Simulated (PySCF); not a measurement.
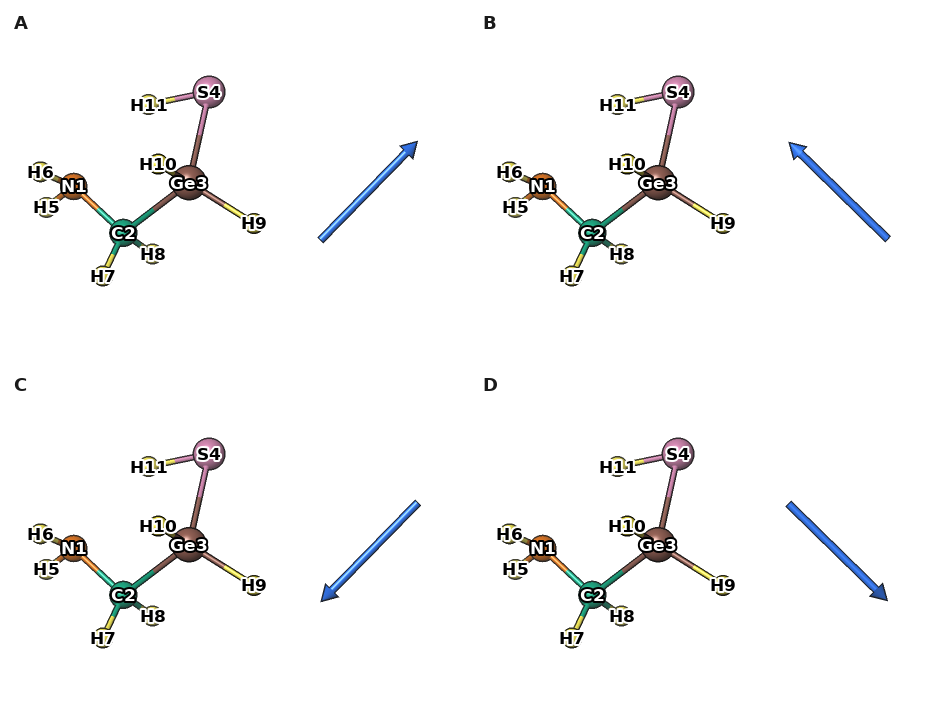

The same molecule four times, each with an arrow. The geometry was computed by an optimisation with PBE0-D3(BJ)/def2-SVP. No frequency run is at hand to confirm it as a minimum. Level of theory: PBE0/pcSseg-2, gas phase (PySCF 2.14.0).

Which arrow points along the dipole moment, from the negative to the positive end?

C. The dipole moment is 3.57 D; it points from the side of S4 to the side of H7 (the outermost atoms at the two ends).

Run time: the PBE0/pcSseg-2 NMR shielding run behind this (11 atoms in its input) needed 30 s on one thread (processor not recorded).
